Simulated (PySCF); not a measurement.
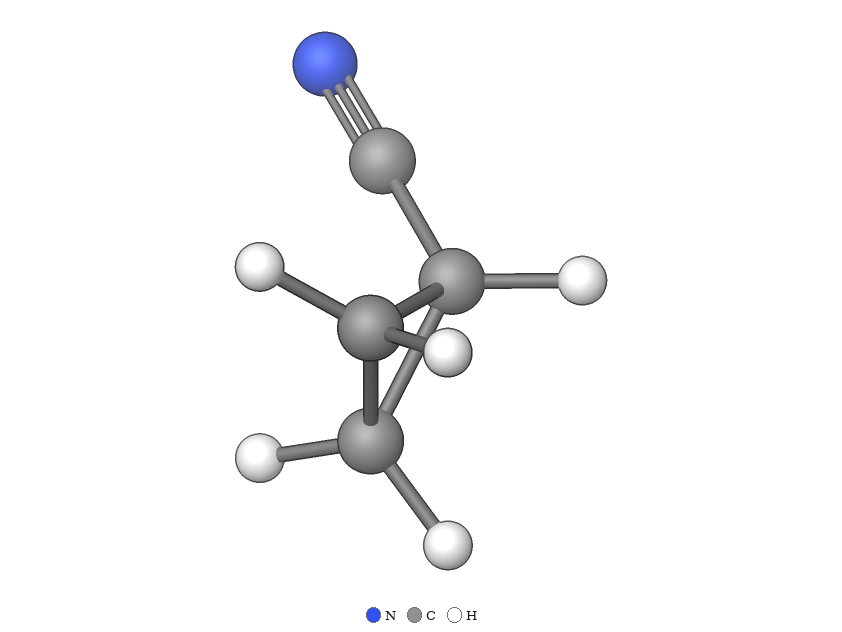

Identify the structure.

Formula C₄H₅N. Its SMILES string is `N#CC1CC1`. Independent rings (smallest set): 1 of 3 members. Among its groups: nitrile. The point group is Cs. Coordination, clear cases only: 1 C linear.

The parts below concern this one geometry. Atoms keep their numbers from picture to picture. The geometry was computed by an optimisation with PBE0-D3(BJ)/def2-SVP. No frequency run is at hand to confirm it as a minimum.

**Polarisability**

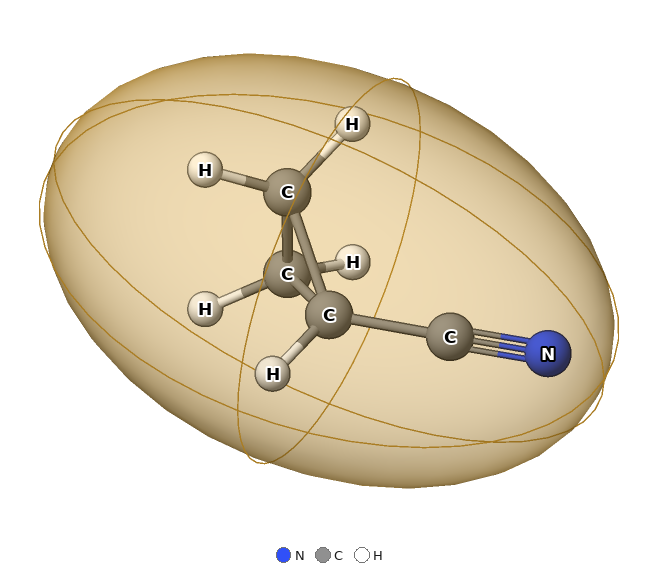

The ellipsoid shows the static dipole polarisability: its half-axes are proportional to the principal values. No frequency run is at hand to confirm it as a minimum. Level of theory: B3LYP/def2-SVPD (PySCF 2.14.0).

**How large and how anisotropic is the polarisability?**

Principal values 41.9, 43.7, 64.1 bohr³; mean 49.9 bohr³ (7.39 Å³); anisotropy 21.4 bohr³, so the longest axis is 1.53 times the shortest.

**Excitation**

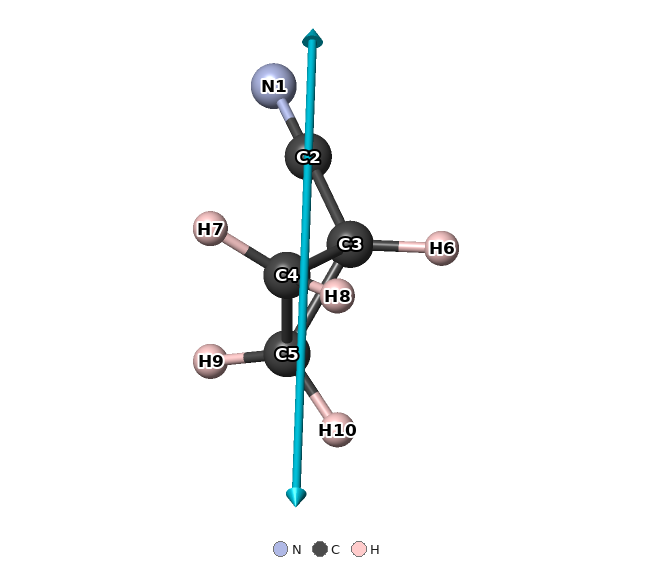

The double arrow shows the direction of the transition dipole to excited singlet state 5 (its length means nothing). No frequency run is at hand to confirm it as a minimum. Level of theory: TDDFT B3LYP/def2-SVPD, vertical, IEF-PCM chloroform (non-equilibrium linear response), core orbitals frozen in the response (PySCF 2.14.0).

**How is the transition polarised?**

Close to the long direction N1···C4.

**Where does the transition lie, and how strong is it?**

8.32 eV (149 nm), oscillator strength 0.21, of mixed character, with the largest part HOMO−1 → LUMO (weight 0.47); transition dipole 2.58 D.

**Quadrupole coupling**

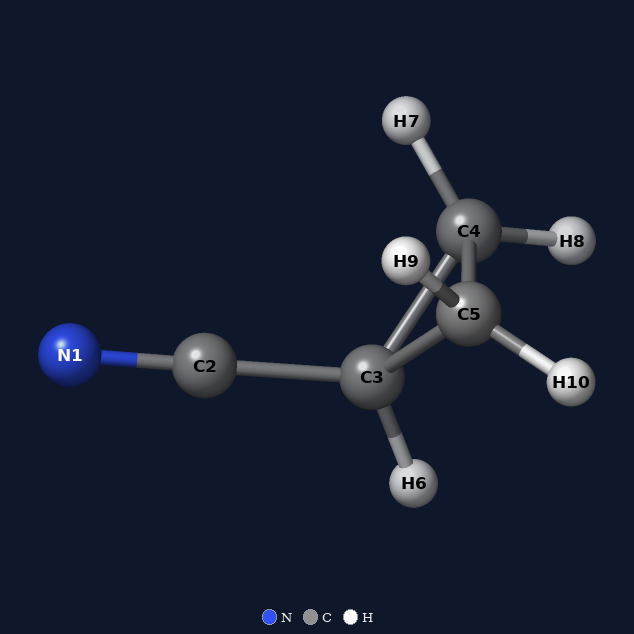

No frequency run is at hand to confirm it as a minimum. Electric field gradients from the ground-state density, PBE0/pcSseg-1 in chloroform (IEF-PCM) (PySCF 2.14.0), non-relativistic apart from any core potentials.

Give the largest field-gradient component, the quadrupole coupling constant and the asymmetry for 14N at N1 (Q = 20.44 mb), 2H at H6 (Q = 2.86 mb), 2H at H7 (Q = 2.86 mb), 2H at H8 (Q = 2.86 mb).

```csv
atom,V_zz (a.u.),e²qQ/h (MHz),η
N1,−0.851,−4.09,0.20
H6,0.295,0.198,0.12
H7,0.302,0.203,0.07
H8,0.302,0.203,0.07
```

**NMR shielding**

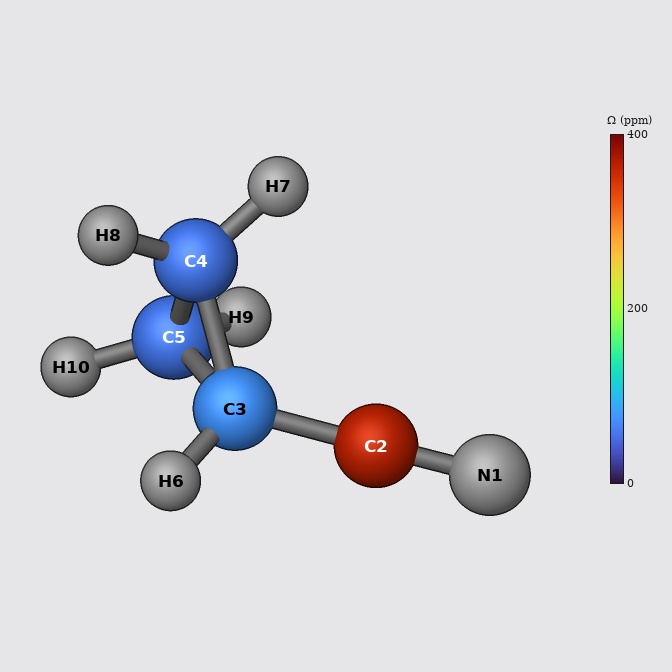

The C atoms are coloured by the span of their shielding tensor. No frequency run is at hand to confirm it as a minimum. Method: GIAO PBE0/pcSseg-1 NMR shielding, non-relativistic, IEF-PCM chloroform (PySCF 2.14.0). Principal shieldings σ11 ≤ σ22 ≤ σ33, span Ω = σ33 − σ11, skew κ = 3(σiso − σ22)/Ω.

**Which C atom has the most anisotropic shielding?**

C2, with a span of 362 ppm.

Give the shielding tensors of the C atoms.

| atom | σ11 | σ22 | σ33 | σiso | Ω | κ |
| --- | --- | --- | --- | --- | --- | --- |
| C2 | −69.7 | −63.3 | 292.1 | 53.0 | 361.8 | 0.96 |
| C3 | 158.7 | 168.9 | 233.7 | 187.1 | 75.0 | 0.73 |
| C4, C5 | 145.5 | 173.6 | 206.0 | 175.0 | 60.5 | 0.07 |

Shieldings and span in ppm.

Wall times with 10 atoms in the input: PBE0/pcSseg-1 NMR shielding, 7.3 s; PBE0-D3(BJ)/def2-SVP geometry optimisation, 8.1 s; TDDFT B3LYP/def2-SVPD (2 runs), 11 to 13 s each. They ran on one thread (processor not recorded). Each time covers all that its run computed.
